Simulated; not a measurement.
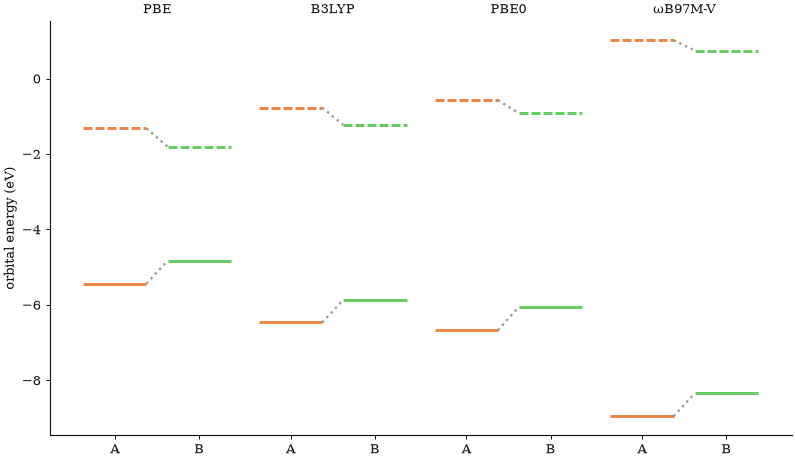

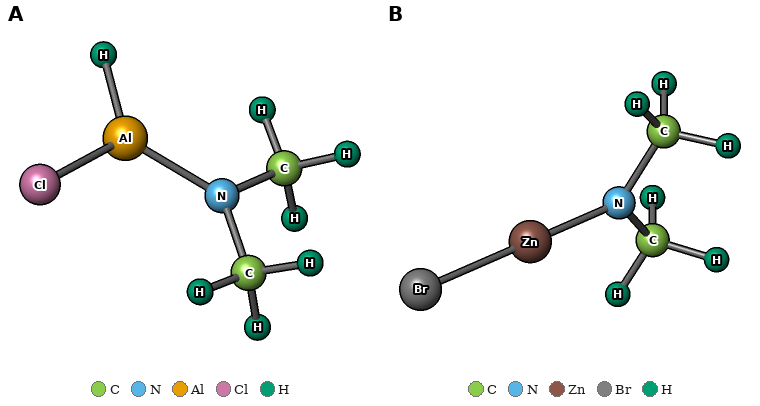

One change: A, C₂H₇AlClN (SMILES C[N](C)[AlH][Cl]), becomes B, C₂H₆BrNZn (SMILES C[N](C)[Zn][Br]). AlHCl (bound through Al) on N is replaced by ZnBr (bound through Zn). HOMO (solid) and LUMO (dashed) computed in def2-TZVPP at PBE0-D4/def2-TZVP geometries, both minima by their frequencies, gas phase. Empty levels above zero depend strongly on the basis.

What does the change do to HOMO and LUMO?

Answer. PBE: the HOMO rises by 0.61 eV, the LUMO falls by 0.49 eV, and the separation goes from 4.12 to 3.02 eV. B3LYP: the HOMO rises by 0.60 eV, the LUMO falls by 0.46 eV, and the separation goes from 5.70 to 4.64 eV. PBE0: the HOMO rises by 0.62 eV, the LUMO falls by 0.35 eV, and the separation goes from 6.10 to 5.13 eV. ωB97M-V: the HOMO rises by 0.61 eV, the LUMO falls by 0.27 eV, and the separation goes from 9.97 to 9.09 eV.

Do the functionals agree on the effect?

Answer. They agree on the direction for both levels; the HOMO shift lies between 0.60 and 0.62 eV and the LUMO shift between −0.49 and −0.27 eV, while the separations themselves differ by up to 6.1 eV between functionals.

Known limits of this run: one conformer of each flexible molecule.
